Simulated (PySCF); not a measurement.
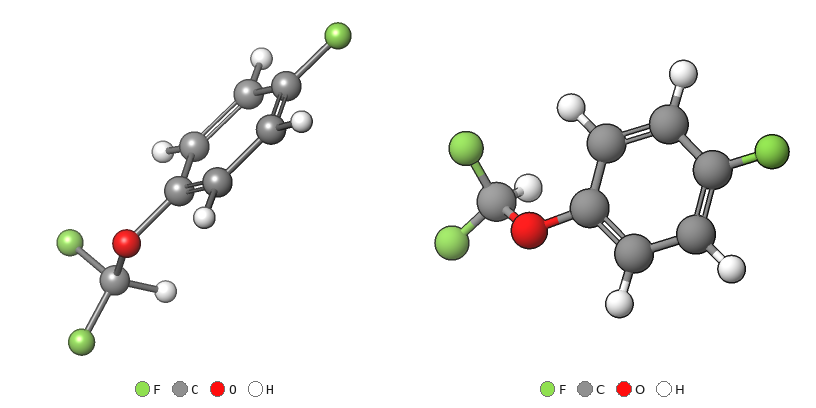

Two views of one molecule.

**Count the atoms of each element.**

C7H5F3O, 16 atoms: 7 carbon, 5 hydrogen, 3 fluorine and 1 oxygen.

**Count the bonded pairs by element.**

6 C–C, 5 C–H, 3 C–F, 2 C–O.

**Name some functional groups or characteristic bonds that it holds.**

Among them: ether, C–F bond.

**Describe its rings.**

Independent rings (smallest set): 1 of 6 members, 1 of them aromatic.

**What is the point group of this geometry?**

C1.

More results for the same structure follow; atom numbers are the same in all pictures, views and colours differ. The geometry was computed by an optimisation with PBE0-D3(BJ)/def2-SVP. No frequency run is at hand to confirm it as a minimum.

Electronic properties

No frequency run is at hand to confirm it as a minimum. Properties computed with PBE0/pcSseg-1 in tetrahydrofuran (IEF-PCM) (PySCF 2.14.0).

**Give the dipole moment at this level.**

1.73 D.

**What is the HOMO energy (Kohn–Sham orbital)?**

−7.07 eV.

**Give the HOMO–LUMO gap at this level.**

6.29 eV.

NMR shielding

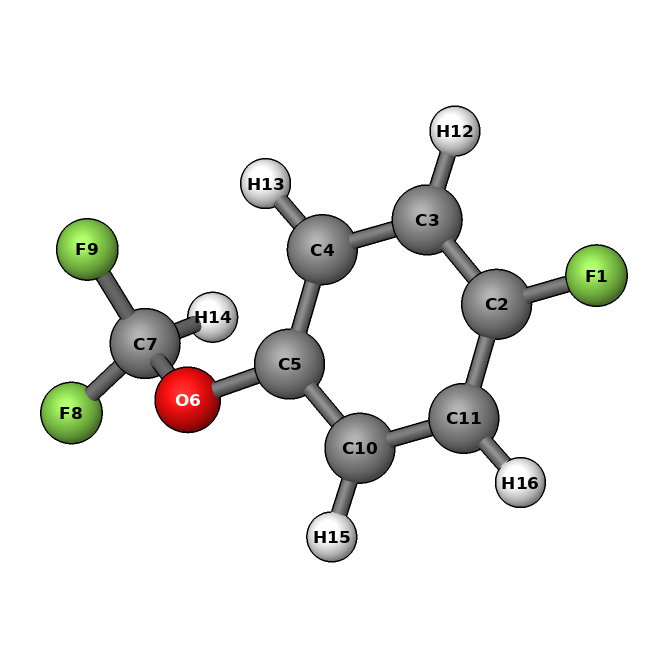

No frequency run is at hand to confirm it as a minimum. Properties computed with GIAO PBE0/pcSseg-1 NMR shielding, non-relativistic, IEF-PCM tetrahydrofuran (PySCF 2.14.0). Principal shieldings σ11 ≤ σ22 ≤ σ33, span Ω = σ33 − σ11, skew κ = 3(σiso − σ22)/Ω.

Give the shielding tensors of the O atoms.

```tsv
atom	σ11	σ22	σ33	σiso	Ω	κ
O6	131.2	153.2	215.8	166.7	84.6	0.48
```

Shieldings and span in ppm.

Ring current

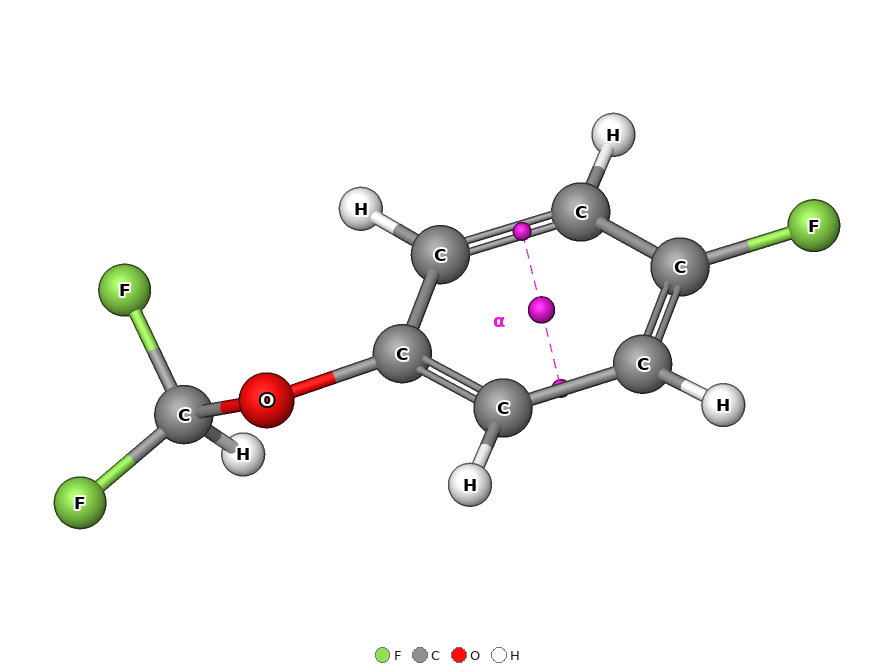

The small points mark where nucleus-independent chemical shifts (NICS) were computed: at the centre of each lettered ring and 1 Å above and below it. No frequency run is at hand to confirm it as a minimum. Method: GIAO PBE0/pcSseg-1 NMR shielding, non-relativistic, IEF-PCM tetrahydrofuran (PySCF 2.14.0).

Give NICS(0), NICS(1) and the out-of-plane component NICS(1)zz for each ring (means of the two sides).

| ring | members | NICS(0) | NICS(1) | NICS(1)zz |
| --- | --- | --- | --- | --- |
| α | C6 | −11.2 | −11.3 | −27.0 |

Values in ppm.

**What do the values say about the ring currents?**

Ring α: diatropic, as in an aromatic ring. NICS is one index among several.

Charges

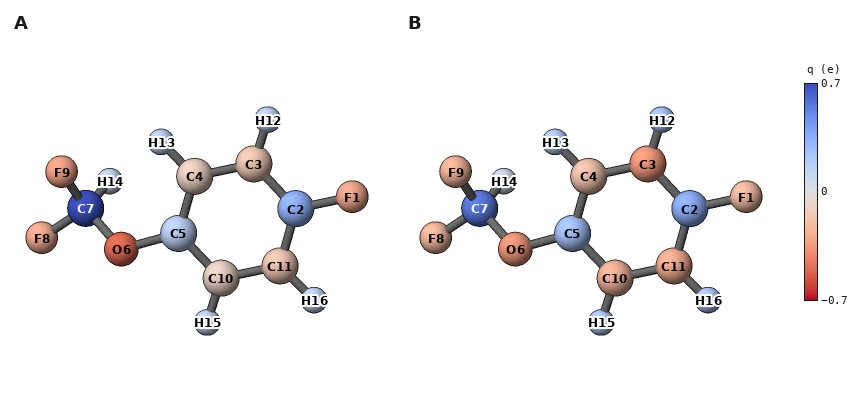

Atomic charges of one calculation by 2 schemes, on one colour scale. No frequency run is at hand to confirm it as a minimum. Level of theory: PBE0/pcSseg-1 in acetone (IEF-PCM) (PySCF 2.14.0).

**The schemes are ESP-fitted, Mulliken. Which panel shows which?**

A Mulliken, B ESP-fitted.

List the charges (e), one line for each set of equivalent atoms.

```tsv
atom	Mulliken	ESP-fitted
F1	−0.28	−0.20
C2	0.32	0.33
C3	−0.15	−0.33
C4	−0.09	−0.17
C5	0.15	0.24
O6	−0.48	−0.34
C7	0.68	0.54
F8	−0.27	−0.22
F9	−0.30	−0.23
C10	−0.09	−0.24
C11	−0.15	−0.26
H12	0.14	0.23
H13	0.14	0.17
H14	0.12	0.08
H15	0.13	0.20
H16	0.14	0.21
```

Mulliken values depend strongly on the basis set and can even reverse the polarity of a bond.

Wall times with 16 atoms in the input: PBE0/pcSseg-1 NMR shielding (2 runs), 54 to 59 s each; PBE0-D3(BJ)/def2-SVP geometry optimisation, 3.9 min. They ran on one thread (processor not recorded). This isn't a like-for-like benchmark.
